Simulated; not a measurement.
# Single-point calculation of CH₇NOSi₂

- system: CH₇NOSi₂
- method: RKS PBE0-D4/def2-SVP

Figures and captions count atoms from 1; the log counts them from 0 in places.

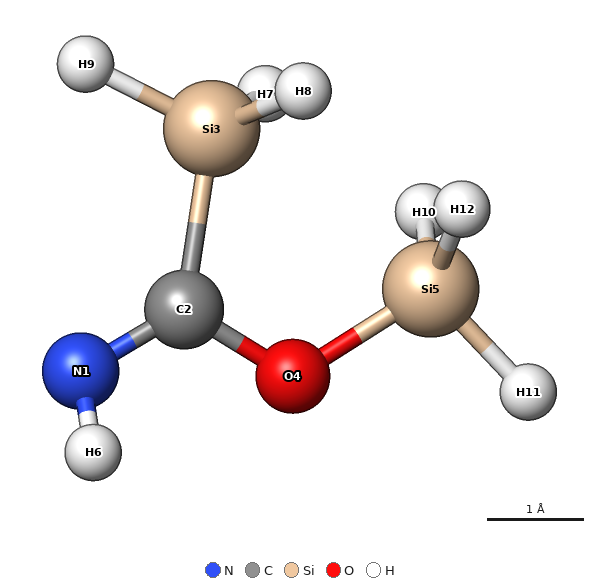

*The structure as given in the input (ball-and-stick view, seen at a tilt; atoms are numbered from 1 in the order of the input).*

Bond lengths as drawn: C–N 1.27 Å, C–O 1.34 Å, C–Si 1.91 Å, H–N 1.02 Å, H–Si 1.49 Å and O–Si 1.72 Å.

### The input
```yaml
crystal:
  periodic: [false, false, false]
  atoms:
    - { symbol: "N", position_ang: [0.11875, 1.385066, 0.384031] }
    - { symbol: C, position_ang: [-0.036326, 0.125142, 0.399201] }
    - { symbol: Si, position_ang: [0.8415, -1.21321, -0.642917] }
    - { symbol: O, position_ang: [-0.933513, -0.397038, 1.251183] }
    - { symbol: Si, position_ang: [-1.110318, -2.10796, 1.23776] }
    - { symbol: H, position_ang: [0.032876, 1.80912, 1.307148] }
    - { symbol: H, position_ang: [-0.17211, -1.958445, -1.442487] }
    - { symbol: H, position_ang: [1.560942, -2.151128, 0.265269] }
    - { symbol: H, position_ang: [1.81073, -0.528961, -1.549289] }
    - { symbol: H, position_ang: [-1.605522, -2.592005, -0.07817] }
    - { symbol: H, position_ang: [-2.157217, -2.312971, 2.276711] }
    - { symbol: H, position_ang: [0.146967, -2.786926, 1.649384] }
basis:
  gaussian: { orbitals: def2-SVP }
hamiltonian:
  xc: pbe0
  dispersion: d4
output:
  forces: true
```

Hardware: 1 thread of Arm Neoverse V1, 24 GiB of memory available, shared host.

Command:
```bash
dft run input.yaml --threads 1 --pin off --max-ram 2560MiB --backend cpu --events-out ev --progress --plain --runs-dir out
```

### Log
```
Engine: dft, aarch64-unknown-linux-gnu
Functional definition: PBE0
  parameter a = 0.25
  parameter kappa = 0.804
  parameter beta = 0.06672455060314922
  exchange = (1 - a)*pbe_x(kappa = kappa, mu = beta*pi^2/3) + a*exact_x
  correlation = pbe_c(beta = beta)
1108 factors; integrals over basis functions are off by at most 1.3e-3 eV
mean field evaluation 1: about -20416.0907 eV, gradient 5.2e1 eV
mean field evaluation 2: about -20394.3425 eV, gradient 1.0e2 eV
mean field evaluation 4: about -20421.2033 eV, gradient 1.3e1 eV
mean field evaluation 8: about -20421.6397 eV, gradient 8.6e-1 eV
mean field evaluation 16: about -20421.6415 eV, gradient 2.8e-4 eV
mean field -20421.64153562 eV, -750.4814841482 hartree, gradient 1.5e-5 eV, S^2 0.000000; 0 other end points of the search recorded, 0 dependent functions left out
the calculation of the forces begins
reference -20421.64156469 eV, -750.4814852165 hartree; 28, 28 occupied and 85, 85 virtual orbitals, 1108 factors
Total energy: -20421.89611161 eV, -750.4908396432 hartree
Atom 0 at     0.118750     1.385066     0.384031 Å, force     2.494833    -0.817377    -0.571597 eV/Å
Atom 1 at    -0.036326     0.125142     0.399201 Å, force    -0.776853     1.427298    -0.050788 eV/Å
Atom 2 at     0.841500    -1.213210    -0.642917 Å, force     0.943227     0.990235    -1.585601 eV/Å
Atom 3 at    -0.933513    -0.397038     1.251183 Å, force    -0.109432    -1.767677     0.873238 eV/Å
Atom 4 at    -1.110318    -2.107960     1.237760 Å, force    -1.307764     0.107004     1.372456 eV/Å
Atom 5 at     0.032876     1.809120     1.307148 Å, force    -1.337944     0.197543    -0.042045 eV/Å
Atom 6 at    -0.172110    -1.958445    -1.442487 Å, force     0.268618    -0.036279    -0.121665 eV/Å
Atom 7 at     1.560942    -2.151128     0.265269 Å, force     0.042653     0.165598    -0.119593 eV/Å
Atom 8 at     1.810730    -0.528961    -1.549289 Å, force    -0.009452    -0.090944     0.027495 eV/Å
Atom 9 at    -1.605522    -2.592005    -0.078170 Å, force    -0.034652    -0.015800     0.182043 eV/Å
Atom 10 at    -2.157217    -2.312971     2.276711 Å, force     0.008601    -0.101254    -0.018042 eV/Å
Atom 11 at     0.146967    -2.786926     1.649384 Å, force    -0.181834    -0.058347     0.054098 eV/Å
Dipole moment:     0.009389    -0.532264     0.156495 e Å
```

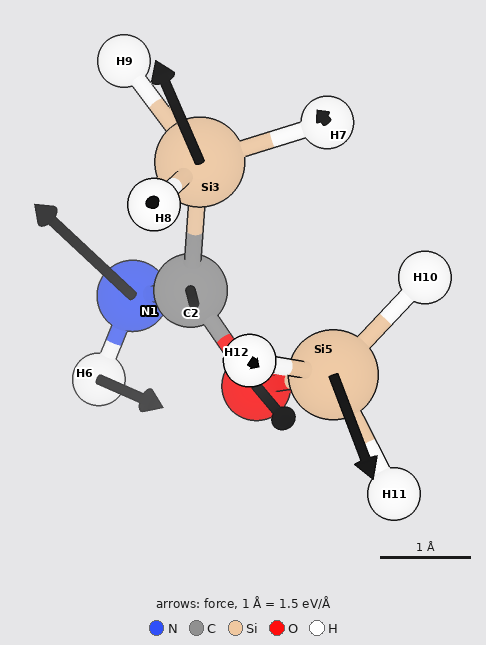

*Forces on the atoms as black arrows (ball-and-stick view, seen at a tilt; atoms are numbered from 1 in the order of the input); the smallest are left out.*

The largest act on N1 (2.69 eV/Å); Si3 (2.09 eV/Å); O4 (1.97 eV/Å); Si5 (1.90 eV/Å), among others. The geometry is not a stationary point of this energy.

### Summary

- outcome: converged
- total energy: −20421.8961 eV
- mean-field energy: −20421.6416 eV
- largest force (length of the vector): 2.687 eV/Å
- wall time: 5.8 s
- peak memory: 0.23 GiB
